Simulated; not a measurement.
# How the atoms sit in Si

Si (space group P6₃/mmc, No. 194), with a = 3.840 Å and c = 12.622 Å. The picture shows the structure after relaxing cell and atoms with r²SCAN.

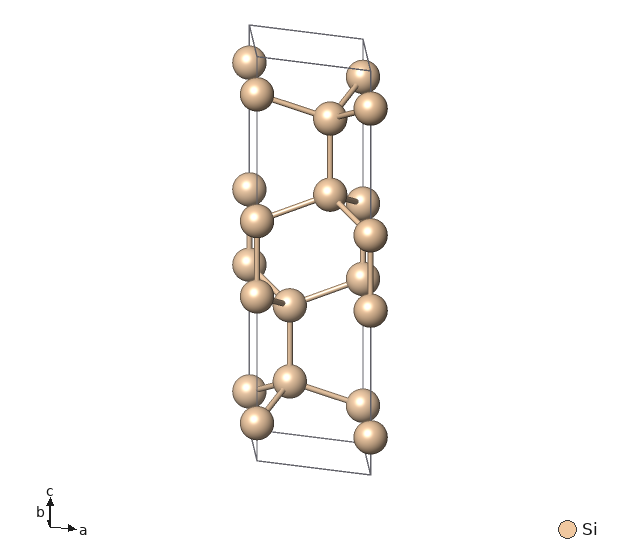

The frame is the conventional cell.

Around each Si lie four Si, at the corners of a tetrahedron, 2.35–2.38 Å away. The bonds link all atoms into one three-dimensional net.

With 8 formula units in a cell of 161.2 Å³ the density is 2.31 g/cm³. The structure was constructed for the calculation and doesn't come from an experiment.

Run time: 59 s on 4 threads of Intel Xeon at 2.50GHz (Skylake/Cascade Lake), shared host (cell relaxation, r2SCAN, Si, 8 atoms, k-mesh 9×9×2, cutoff 500 eV).
